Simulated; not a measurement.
The input:

```
crystal:
  lattice:
    - [5.4918812636, 0.0, 0.0]
    - [0.0, 5.4918812636, 0.0]
    - [0.0, 0.0, 3.9357622626]
  atoms:
    - { symbol: Lu, position: [0.5, 0.5, 0.0] }
    - { symbol: Hf, position: [0.5, 0.0, 0.0] }
    - { symbol: Hf, position: [0.0, 0.5, 0.0] }
    - { symbol: O, position: [0.0, 0.0, 0.5] }
    - { symbol: O, position: [0.5, 0.5, 0.5] }
basis:
  ecutwfc: 420
kpoints:
  mp_grid: { grid: [8, 8, 10] }
  band_path:
    path:
      - [[0.0, 0.0, 0.0], [0.0, 0.5, 0.0], [0.5, 0.5, 0.0], [0.0, 0.0, 0.0], [0.0, 0.0, 0.5], [0.0, 0.5, 0.5], [0.5, 0.5, 0.5], [0.0, 0.0, 0.5]]
      - [[0.0, 0.5, 0.0], [0.0, 0.5, 0.5]]
      - [[0.5, 0.5, 0.0], [0.5, 0.5, 0.5]]
    npoints: 14
hamiltonian:
  xc: pbe
scf:
  occupations: { method: gaussian, width: 0.1 }
  n_extra_bands: 12
output:
  forces: true
  stress: true
  eigenvalues: true
  populations: true
  dos: { projected: true, de: 0.02, nscf_kmesh: { grid: [10, 10, 12] } }
  bader: true
  write_density: true
  write_potential: true
  elf: true
  volumetric_format: npy
```

Run as:
```bash
dft run input.yaml --threads 1 --pin off --max-ram 2560MiB --backend cpu --events-out ev --progress --plain --runs-dir out
```

What does the calculation give for the electronic structure? The path is Γ–X–M–Γ–Z–R–A–Z|X–R|M–A.

A metal: 4 bands cross the Fermi level along this path. At A the nearest levels lie 0.28 eV below and 0.13 eV above the Fermi level. The density of states at the Fermi level isn't well fixed here: it changes fast, and within 0.3 eV it runs from 3.4 to 7.4 per eV and cell. By projected weight, the states within 0.3 eV of the Fermi level are Hf (80 %).

The structure is an invented one, so it need not be a known or stable phase. The electron count is odd and the run has no spin polarisation, so a magnetic state may lie lower. Spin-orbit coupling is left out, which matters for Hf and Lu.

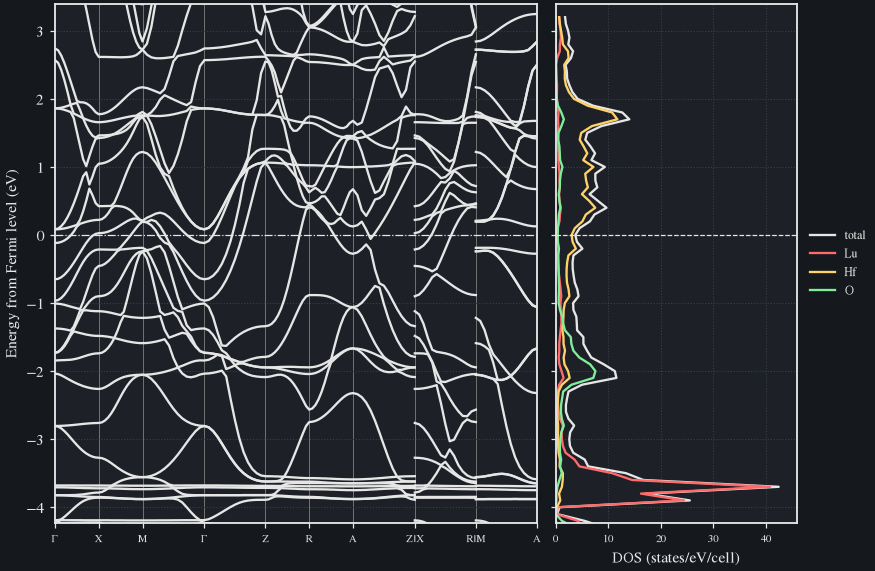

Band structure and density of states. Energies are counted from the Fermi level. The partial curves are projected on Löwdin-orthogonalised atomic shells.

Time and hardware: the PBE single point behind this (5 atoms in its input) took 3.5 min of wall time on one thread of Intel Xeon Platinum 8259CL (Skylake/Cascade Lake), with a peak memory of 0.96 GiB. The host was shared, so the time is rough. The program was a development build.
